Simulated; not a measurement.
# 2H-CrSeTe monolayer in a perpendicular field

Wanted: the out-of-plane response of the 2H-CrSeTe monolayer. A positive field points along +c.

Main program and level: unnamed code; plane-wave DFT, PBE-D3(BJ), built-in PAW.

## Step 1: Starting point

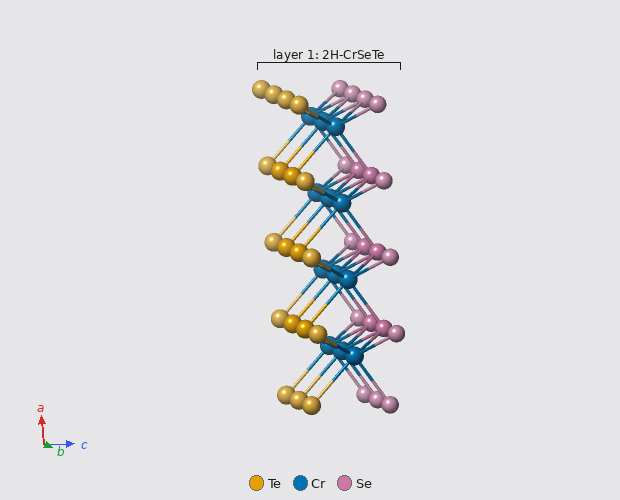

Start, viewed from the side, with the c axis across the page; tellurium orange, chromium blue, selenium pink. 3×2×1 cells are drawn. Some periodic images of atoms are drawn too.

The cell holds 3 atoms: 1 Te, 1 Cr and 1 Se. Cell: a = 3.450 Å, b = 3.450 Å, c = 37.412 Å, α = 90.0°, β = 90.0°, γ = 120.0°. Vacuum lies along c.

## Step 2: Relaxation

The starting cell is a guess, so the in-plane lattice and the atoms are relaxed first, with the slab cut off from its images along the normal.

Contents of input.yaml:

```yaml
crystal:
  lattice:
    - [3.45, 0.0, 0.0]
    - [-1.725, 2.9877876431, 0.0]
    - [0.0, 0.0, 37.4116783408]
  atoms:
    - { symbol: Te, position: [0.3333333333, 0.6666666667, 0.4570765269] }
    - { symbol: Cr, position: [0.0, 0.0, 0.5038365676] }
    - { symbol: Se, position: [0.3333333333, 0.6666666667, 0.5429234731] }
  periodic: [true, true, false]
kpoints:
  mp_grid: { grid: [12, 12, 1] }
hamiltonian:
  xc: pbe
  dispersion: d3bj
scf:
  occupations: { method: fermi_dirac, width: 0.05 }
  convergence: { dr2_threshold: 1.0e-09 }
relax:
  f_tol: 0.004
  max_steps: 90
  cell: {}
output:
  write_potential: true
  write_density: true
  volumetric_format: npy
```

Command:

```bash
$ dft run input.yaml --threads 2 --pin off --max-ram 3072MiB --backend cpu --events-out ev --progress --plain --runs-dir out
```

Numbers of over 12 decimals in the logs are rounded to 6 here.

Output:

```text
Warning: relax.cell: scf.convergence.dr2_threshold = 1e-9 eV is looser than the 1.71872055839e-10 eV advised for a relaxation that steers and ends on the stress (1e-10 eV for each atom of the cell: 3, times the square of relax.cell.stress_2d_tol = 0.05 N/m over 13.2 Å (the atoms' height at the walk's start and 5 Å past either face), 3.785e-2 GPa, over a crystal's default 0.05). What an SCF threshold leaves in a stress goes as its square root, and in the free energy as the threshold itself, and one threshold admits the most on a small cell: [figures from the program's tests cut] Set scf.convergence.dr2_threshold to 1.71872055839e-10 eV or tighter. [rest of the remark cut]
Engine: dft, aarch64-unknown-linux-gnu
Pseudopotentials: kind: paw
Pseudopotential: Te, paw, valence charge 16, recommended cutoff 420 eV (normal), Te.paw
Pseudopotential: Cr, paw, valence charge 14, recommended cutoff 420 eV (normal), Cr.paw
Pseudopotential: Se, paw, valence charge 16, recommended cutoff 420 eV (normal), Se.paw
Functional definition: PBE
  parameter kappa = 0.804
  parameter beta = 0.066725
  exchange = pbe_x(kappa = kappa, mu = beta*pi^2/3)
  correlation = pbe_c(beta = beta)
Crystal: 3 atoms, lattice volume = 385.635 Å³
Basis set: ecut = 420 eV, 7493 PW (Γ), exchange–correlation on 48×48×512 points (8 copies of the dense FFT grid, shifted against one another)
Bands: 28, of which v1, the nominal top of the filled ones, is band 23 counted from 1 (22 counted from 0)
Symmetry: 6 space group operations
Space group: P3m1 (ITA 156), of the structure as read, at distance tolerance 7.3e-5 Å
k-points: 19 of 144 (time reversal used)
Non-local potential: Te, projectors of the file, l = 0: 2, l = 1: 2, l = 2: 2, l = 3: 2
Non-local potential: Cr, projectors of the file, l = 0: 3, l = 1: 2, l = 2: 3, l = 3: 1
Non-local potential: Se, projectors of the file, l = 0: 2, l = 1: 2, l = 2: 3, l = 3: 1
PAW form: soft (Blöchl's): semilocal exchange-correlation on the pseudo side does not see the compensation charge
PAW one-centre angular grid: Te, 590 points (default); XC on 64 Gauss nodes
PAW one-centre angular grid: Cr, 590 points (default); XC on 64 Gauss nodes
PAW one-centre angular grid: Se, 590 points (default); XC on 64 Gauss nodes
Initial density: superposition of atomic densities (neutral atoms: chi_scale 0, normalization atom), corrected by the library's trained network
Initial wavefunctions: pseudopotential atomic-orbital guess
Functional: x = pbe(κ = 0.804, μ = 0.219515), c = pbe(β = 0.066725)
SCF iter   1: F=—  HF=-15828.427864 eV  |F-HF|=—  |Δ(HF+E_count)|=         —  Δρ=1.79e-3  dr2=1.30e-2  ethr=1.77e-3  ⟨swp⟩=15.6  Hψ=3718  notcnv=0
preconditioner: auto → LDOS  [insulator: Δε(μ)=0.289 eV  Ē_g=6.835 eV  σ=0.050 eV  W_gap=0.89  n_scr=22 (ndim 8)  ℏωp=8.0 eV  f_vac=0.805  D(μ)=0.14/eV (n_scr^D=2)  ε∞_Penn≈2.4  β→1.0]
SCF iter   2: F=—  HF=-15828.430763 eV  |F-HF|=—  |Δ(HF+E_count)|=   2.90e-3  Δρ=2.72e-3  dr2=5.32e-2  ethr=2.83e-5  ⟨swp⟩=4.4  Hψ=1627  notcnv=0  defer=3
SCF iter   3: F=—  HF=-15828.431416 eV  |F-HF|=—  |Δ(HF+E_count)|=   6.53e-4  Δρ=3.36e-3  dr2=8.10e-2  ethr=2.83e-5  ⟨swp⟩=3.5  Hψ=1109  notcnv=0  defer=3
SCF iter   4: F=—  HF=-15828.428180 eV  |F-HF|=—  |Δ(HF+E_count)|=   3.24e-3  Δρ=2.24e-3  dr2=3.38e-2  ethr=2.83e-5  ⟨swp⟩=2.1  Hψ=612  notcnv=0  defer=3
SCF iter   5: F=—  HF=-15828.425976 eV  |F-HF|=—  |Δ(HF+E_count)|=   2.20e-3  Δρ=4.17e-4  dr2=2.24e-3  ethr=2.83e-5  ⟨swp⟩=2.6  Hψ=734  notcnv=0  defer=3
SCF iter   6: F=—  HF=-15828.425784 eV  |F-HF|=—  |Δ(HF+E_count)|=   1.93e-4  Δρ=8.24e-5  dr2=4.44e-5  ethr=4.86e-6  ⟨swp⟩=2.1  Hψ=720  notcnv=0  defer=3
SCF iter   7: F=—  HF=-15828.425785 eV  |F-HF|=—  |Δ(HF+E_count)|=   1.26e-6  Δρ=1.38e-5  dr2=1.09e-6  ethr=9.65e-8  ⟨swp⟩=3.1  Hψ=886  notcnv=0  defer=3
SCF iter   8: F=—  HF=-15828.425787 eV  |F-HF|=—  |Δ(HF+E_count)|=   1.76e-6  Δρ=5.29e-6  dr2=1.54e-7  ethr=2.36e-9  ⟨swp⟩=4.6  Hψ=1329  notcnv=0  defer=3
SCF iter   9: F=—  HF=-15828.425787 eV  |F-HF|=—  |Δ(HF+E_count)|=   4.07e-7  Δρ=1.46e-6  dr2=7.66e-9  ethr=3.34e-10  ⟨swp⟩=3.3  Hψ=934  notcnv=0  defer=3
SCF iter  10: F=-15828.425787 eV  HF=-15828.425787 eV  |F-HF|=5.84e-9  |Δ(HF+E_count)|=   4.58e-8  Δρ=4.97e-7  dr2=9.62e-10  ethr=2.17e-12  ⟨swp⟩=10.5  Hψ=4431  notcnv=0
WARN: dispersion: an atom stands within reach of a switch of its C6 between two reference coordination numbers of its element: through that C6 alone, e_disp changes by 0.025 eV or more while the distances to its neighbours run over a stretch of 0.05 Å that contains this geometry (sites counted from 0 in the run's list of atoms or, in a supercell that it derives, in that cell's: here a list of 3) — site 1 (Cr): coordination number 6.243 (about 6.03 to 6.45 with every neighbour 0.05 Å farther or nearer), switch near 6.223 between the references 10.619 (weight 0.81) and 1.827 (weight 0.19), e_disp changing by some 0.19 eV. [rest of the remark cut]
SCF 1 converged in 10 iterations: F = -15828.425787 eV  dr2 = 9.62e-10
  Residual-converged pass: ⟨swp⟩=1.1  Hψ=611  notcnv=0  max |occ|·‖R‖ = 7.0e-9 eV (tolerance 1.0e-8 eV)  dr2=9.62e-10  dr2_onsite=1.42e-10  max |Δocc| = 1.2e-12
  greatest PAW one-centre occupation: 1.000 electrons in one spin orbital (limit 2), on the Cr atom at site 1 (counted from 0), in its partial waves of l = 0
relax step   1: F+E_penalty+E_count = -15828.42578734 eV  Δ(F+E_penalty+E_count) = +0.000e0 eV  max|allowed force component| = 1.483e0 eV/Å  Δτ_max = 0.0000 Å  P = +11.819 N/m  Ω = 385.635 Å³  fix = [c, alpha, beta]  reactions: c +0.000 N/m  (10 SCF iters, accepted)
Crystal: 3 atoms, lattice volume = 423.999 Å³
Basis set: ecut = 420 eV, 8165 PW (Γ), exchange–correlation on 48×48×512 points (8 copies of the dense FFT grid, shifted against one another)
Initial density: handed on by an earlier stage of this run
Initial wavefunctions: those handed on with the density
iter 1 solved again at ethr=7.00e-4 eV; its pass at ethr=3.10e-3 eV (dr2=3.22e-1 eV) is discarded
SCF iter   1: F=—  HF=-15827.806598 eV  |F-HF|=—  |Δ(HF+E_count)|=         —  Δρ=5.87e-3  dr2=3.26e-1  ethr=7.00e-4  ⟨swp⟩=2.0  Hψ=4092  notcnv=0
preconditioner: auto → LDOS  [insulator: Δε(μ)=0.217 eV  Ē_g=6.105 eV  σ=0.050 eV  W_gap=0.79  n_scr=22 (ndim 8)  ℏωp=7.7 eV  f_vac=0.797  D(μ)=0.39/eV (n_scr^D=4)  ε∞_Penn≈2.6  β→1.0]
SCF iter   2: F=—  HF=-15829.148889 eV  |F-HF|=—  |Δ(HF+E_count)|=    1.34e0  Δρ=5.42e-2  dr2=2.93e1  ethr=7.00e-4  ⟨swp⟩=6.1  Hψ=1617  notcnv=0  defer=1  recentre
[...]
relax step  15: F+E_penalty+E_count = -15828.54720550 eV  Δ(F+E_penalty+E_count) = -1.027e-5 eV  max|allowed force component| = 2.470e-2 eV/Å  Δτ_max = 0.0001 Å  P = +0.021 N/m  Ω = 386.017 Å³  energy of the carried Pulay correction = -1.156e-5 eV  fix = [c, alpha, beta]  reactions: c +0.000 N/m  (6 SCF iters, accepted)
relax step  16: F+E_penalty+E_count = -15828.54720909 eV  Δ(F+E_penalty+E_count) = -3.593e-6 eV  max|allowed force component| = 2.431e-2 eV/Å  Δτ_max = 0.0002 Å  P = +0.011 N/m  Ω = 385.992 Å³  energy of the carried Pulay correction = -1.079e-5 eV  fix = [c, alpha, beta]  reactions: c +0.000 N/m  (6 SCF iters, accepted)
relax step  17: F+E_penalty+E_count = -15828.54721463 eV  Δ(F+E_penalty+E_count) = -5.535e-6 eV  max|allowed force component| = 2.223e-2 eV/Å  Δτ_max = 0.0005 Å  P = +0.012 N/m  Ω = 385.933 Å³  energy of the carried Pulay correction = -9.015e-6 eV  fix = [c, alpha, beta]  reactions: c +0.000 N/m  (7 SCF iters, accepted)
relax step  18: F+E_penalty+E_count = -15828.54721728 eV  Δ(F+E_penalty+E_count) = -2.656e-6 eV  max|allowed force component| = 2.052e-2 eV/Å  Δτ_max = 0.0001 Å  P = +0.013 N/m  Ω = 385.922 Å³  energy of the carried Pulay correction = -8.686e-6 eV  fix = [c, alpha, beta]  reactions: c +0.000 N/m  (5 SCF iters, accepted)
relax step  19: F+E_penalty+E_count = -15828.54723428 eV  Δ(F+E_penalty+E_count) = -1.699e-5 eV  max|allowed force component| = 6.287e-4 eV/Å  Δτ_max = 0.0012 Å  P = -0.002 N/m  Ω = 385.988 Å³  energy of the carried Pulay correction = -1.067e-5 eV  fix = [c, alpha, beta]  reactions: c -0.000 N/m  (8 SCF iters, accepted)
Initial wavefunctions: pseudopotential atomic-orbital guess (no wavefunctions were taken with the density)
iter 1 solved again at ethr=7.85e-6 eV; its pass at ethr=3.10e-3 eV (dr2=3.61e-3 eV) is discarded
SCF iter   1: F=—  HF=-15828.545500 eV  |F-HF|=—  |Δ(HF+E_count)|=         —  Δρ=5.47e-5  dr2=3.10e-7  ethr=7.85e-6  ⟨swp⟩=4.6  Hψ=5119  notcnv=0
eigensolver tolerance schedule: the retry pair's looser diagonalisation over-reported the residual by 11656.11 of it (diagonalisation noise at an unbounded share of the residual, at the tolerance the schedule requests for it); recorded, not acted on — ethr = c·dr2/N_el stays at c = 1.0e-1
preconditioner: auto → Resta (q_TF=auto, 1.914 Å⁻¹)  ε∞=2.4  [insulator: Δε(μ)=0.393 eV  Ē_g=6.714 eV  σ=0.050 eV  W_gap=0.96  n_scr=22 (ndim 8)  ℏωp=8.0 eV  f_vac=0.802  D(μ)=0.06/eV (n_scr^D=0)  ε∞_Penn≈2.4  vacuum switching on, ρ_ref=3.3e-3 e/Å³]
SCF iter   2: F=—  HF=-15828.546572 eV  |F-HF|=—  |Δ(HF+E_count)|=   1.07e-3  Δρ=3.01e-5  dr2=9.87e-7  ethr=6.74e-10  ⟨swp⟩=6.0  Hψ=1880  notcnv=0
SCF iter   3: F=—  HF=-15828.546817 eV  |F-HF|=—  |Δ(HF+E_count)|=   2.46e-4  Δρ=2.82e-5  dr2=2.85e-6  ethr=6.74e-10  ⟨swp⟩=3.0  Hψ=923  notcnv=0  recentre
SCF iter   4: F=—  HF=-15828.547128 eV  |F-HF|=—  |Δ(HF+E_count)|=   3.10e-4  Δρ=7.88e-6  dr2=2.59e-8  ethr=6.74e-10  ⟨swp⟩=3.3  Hψ=854  notcnv=0
SCF iter   5: F=—  HF=-15828.547227 eV  |F-HF|=—  |Δ(HF+E_count)|=   9.90e-5  Δρ=2.61e-6  dr2=2.59e-8  ethr=5.64e-11  ⟨swp⟩=3.7  Hψ=912  notcnv=0
SCF iter   6: F=-15828.547247 eV  HF=-15828.547247 eV  |F-HF|=2.87e-7  |Δ(HF+E_count)|=   2.05e-5  Δρ=3.45e-7  dr2=2.76e-10  ethr=2.17e-12  ⟨swp⟩=17.4  Hψ=4846  notcnv=0
WARN: dispersion: an atom stands within reach of a switch of its C6 between two reference coordination numbers of its element: through that C6 alone, e_disp changes by 0.025 eV or more while the distances to its neighbours run over a stretch of 0.05 Å that contains this geometry (sites counted from 0 in the run's list of atoms or, in a supercell that it derives, in that cell's: here a list of 3) — site 1 (Cr): coordination number 6.180 (about 5.95 to 6.41 with every neighbour 0.05 Å farther or nearer), switch near 6.223 between the references 1.827 (weight 0.95) and 10.619 (weight 0.05), e_disp changing by some 0.19 eV. [rest of the remark cut]
SCF 20 converged in 6 iterations: F = -15828.547247 eV  dr2 = 2.76e-10
relax step  20: F+E_penalty+E_count = -15828.54724745 eV  Δ(F+E_penalty+E_count) = -1.317e-5 eV  max|allowed force component| = 6.303e-4 eV/Å  Δτ_max = 0.0000 Å  P = -0.003 N/m  Ω = 385.988 Å³  fix = [c, alpha, beta]  reactions: c -0.000 N/m  stress off target by 2.66e-3 N/m on what of the cell is left free  SCF on the basis re-selected at this cell (its energy is not comparable with the rows above)  (6 SCF iters)
basis re-selected at this cell: Δ(F+E_penalty+E_count) = -1.317e-5 eV, ΔP = -0.000 N/m vs the last step (what re-selecting the basis moved, of the pressure what is left beyond the Pulay correction that the steps carried, after the strain that the cell walked since its last selection, with what the two solves' SCF thresholds leave and, on support functions, any second-order correction that the steps lacked; it is no m [...]
WARN: The output density's exchange-correlation potential varies sharply where the density is thin. Do not read a vacuum level from v_tot or v_xc, or from such a field of the output density. On a cell that repeats whose density bears no net charge and no dipole along the vacuum's axis use v_es (v_loc + v_h of the components); under efield.dipole_correction with no amplitude use v_es + v_field, which holds any externa [...]
SCF converged after 6 iterations
Free energy (F): -15828.547247 eV
Harris-Foulkes:  -15828.547247 eV  (|F-HF|=2.87e-7)
Internal energy: -15828.546370 eV  (E = F + TS)
E sigma→0 (E₀):  -15828.546809 eV
Entropy (-TS):   -0.000877 eV (-0.292 meV/atom)
Fermi energy:    -4.797178 eV
--- Per-component energies (eV) ---
  E_band       = -1554.682912
  E_kinetic    = 640.282866
  E_local      = -147533.187389  (includes V_loc(G=0)·N_el)
  E_nonlocal   = -826.008150
  E_hartree    = 73472.543771
  E_xc         = -366.971896
  E_vxc        = -378.858597  (∫ρ·V_xc dr)
  E_paw        = -7769.565326  (= ΣΔE_a)
  E_vpaw       = -401.999758  (= ΣTr[D̂ρ^β])
  E_aug_tail   = -0.000411  (compensation charges beyond the density's cutoff)
  E_ewald      = 66555.445698
  E_disp       = -1.085533  (pairwise vdW)
  E_smearing   = -0.000877  (= −TS)
  E_closure    = 0.000000  (closes the sum)
  Σ components = -15828.547247   (vs F -15828.547247, Δ=0.00e0)
--- Forces (eV/Å), atoms counted from 1 ---
  atom   1  Te     0.00000000    -0.00000000     0.00053079
  atom   2  Cr    -0.00000000     0.00000000     0.00009896
  atom   3  Se    -0.00000000    -0.00000000    -0.00063055
  max |Σ_I F_I| component: 8.04e-7 eV/Å
--- 2D stress c σ (N/m, compression-positive) ---
       -0.002661       0.000000      -0.000000
        0.000000      -0.002661       0.000000
       -0.000000       0.000000      -0.000000
  P = ½ c Tr σ = -0.0027 N/m
--- Band table (eV; the first three rows and the last of 19) ---
  k-point 0: bands = [... 19 lower, -6.7233, -5.7794, -5.7794, -5.0033, -2.7737, -2.7737, -2.0399, -2.0399, ... 1 higher]
  k-point 1: bands = [... 19 lower, -6.6822, -5.8640, -5.8513, -5.0242, -3.0807, -2.8261, -2.6264, -2.1651, ... 1 higher]
  k-point 2: bands = [... 19 lower, -6.6763, -6.1199, -5.9980, -5.1533, -3.5993, -3.4340, -3.0934, -2.3206, ... 1 higher]
  k-point 18: bands = [... 19 lower, -8.1541, -8.1160, -6.3886, -5.1664, -4.6106, -3.6850, -3.6799, -2.3468, ... 1 higher]
  the weakly bound empty levels are not read free of the cell's end (no_gap_told)
--- Relaxed structure (19 steps of the walk, 13 accepted, 1 SCFs on fresh bases) ---
  F+E_penalty+E_count = -15828.54724745 eV   max|allowed force component| = 6.303e-4 eV/Å   (the final SCF, on the basis selected at the relaxed cell)
  cell:  # Å, volume = 385.9876 Å³
    - [3.451579, 0, 0]
    - [-1.725789, 2.989155, 0]
    - [0, 0, 37.4116783408]
  atoms:
    - { symbol: Te, position: [0.333333, 0.666667, 0.456111] }
    - { symbol: Cr, position: [0, -2.878355989888597e-17, 0.503768] }
    - { symbol: Se, position: [0.333333, 0.666667, 0.543958] }
```

Run time: 5.8 min. Hardware: 2 threads of Arm Neoverse N1, shared host; peak memory 0.87 GiB.

This run has no spin polarisation, although Cr can carry a moment.

The steps of the relaxation:

```csv
step,energy less that of the first step (eV),largest force component (eV/Å),volume (Å³)
1,0.0000,1.4834,385.63
2,0.6495,2.0976,424.00
3,0.0972,1.1586,404.29
4,-0.0624,0.6666,393.85
5,-0.1013,0.5919,389.68
6,-0.0733,0.2159,361.88
7,-0.0249,0.1126,376.00
8,0.0069,0.4120,383.09
9,-0.1098,1.1736,386.47
10,-0.1148,0.4765,387.67
11,-0.1198,0.2783,386.84
12,-0.1197,0.3998,385.42
13,-0.1213,0.0779,386.23
14,-0.1214,0.0431,385.97
15,-0.1214,0.0247,386.02
16,-0.1214,0.0243,385.99
17,-0.1214,0.0222,385.93
18,-0.1214,0.0205,385.92
19,-0.1214,0.0006,385.99
20*,-0.1215,0.0006,385.99
```

Relaxation steps marked * repeat the geometry before them on a plane-wave basis chosen anew for their cell, so energy and pressure can jump there. Relaxation steps 2, 3, 6, 7, 8, 12 were tried and not accepted.

Forces are held to the 6 operations that the run works with; a distortion that breaks them can't arise in this run.

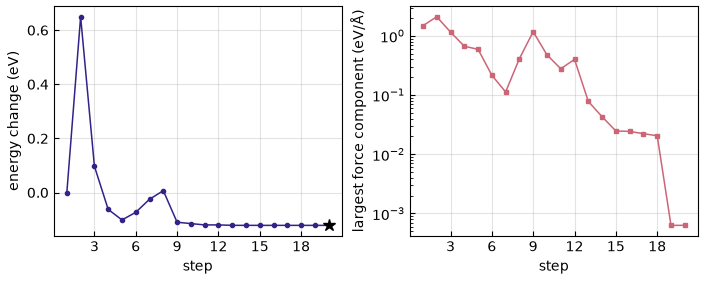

Energy and largest force along the relaxation. Stars mark steps on a basis chosen anew.

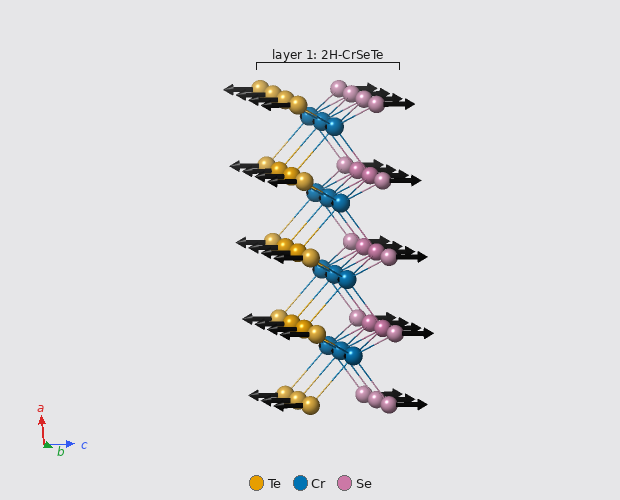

Displacements in the relaxation, exaggerated, measured against the changing cell; the longest in the cell stands for 0.04 Å. 3×2×1 cells are drawn. Some periodic images of atoms are drawn too.

```csv
cell as run,before,after,change
a (Å),3.450,3.452,+0.0 %
b (Å),3.450,3.452,+0.0 %
```

The atoms that moved most (Å, along periodic axes as changes of fractional coordinates times the final cell, across vacuum about the mean position):

```csv
atom,dx,dy,dz,length
Se3,0.000,0.000,0.039,0.039
Te1,0.000,0.000,-0.036,0.036
```

The relaxed structure:

```
Te Cr Se
1.0
     3.45158    0.00000    0.00000
    -1.72579    2.98915    0.00000
     0.00000    0.00000   37.41168
Te Cr Se
1 1 1
Direct
  0.33333 0.66667 0.45611
  0.00000 0.00000 0.50377
  0.33333 0.66667 0.54396
```

This step gave:

```
energy at zero smearing : -15828.5468 eV
```

The lattice constant a goes from 3.450 to 3.452 Å.

(Part 1 of 2 ends here.)

[Logs are printed without paths, hosts, clocks, repeated set-up lines and the standing remarks that a program may print on its own settings, such as how far it seeks lower states.]

[Hosts, paths, dates, database ids (printed as entryN), source tags and the programs' standing remarks are cut or masked in the printed files.]

[Maps of the electrostatic potential energy from the program leave out the sawtooth potential of an applied field or a dipole correction, so their vacuum need not be flat; planar profiles and work functions include it.]
